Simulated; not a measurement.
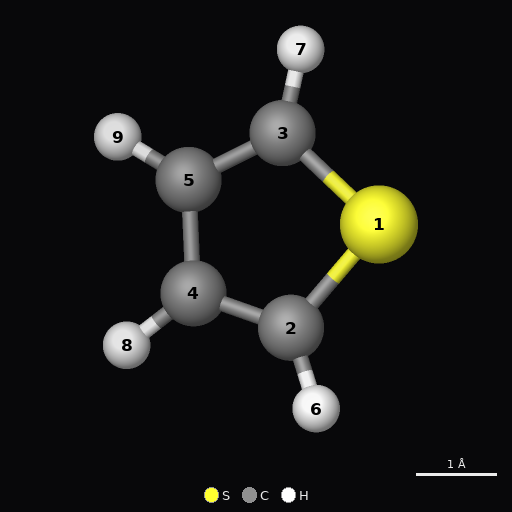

(Drawn from a calculation with the program.)

The atoms are numbered. State: charge +1, doublet. Geometry: a fixed input geometry, not necessarily a minimum.

What are the angles C2–S1–C3, S1–C2–C4, S1–C2–H6, C4–C2–H6, C2–C4–C5, C2–C4–H8, C5–C4–H8?

```
   angle  degrees
C2–S1–C3     91.4
S1–C2–C4    111.9
S1–C2–H6    120.6
C4–C2–H6    127.6
C2–C4–C5    112.5
C2–C4–H8    123.7
C5–C4–H8    123.9
```
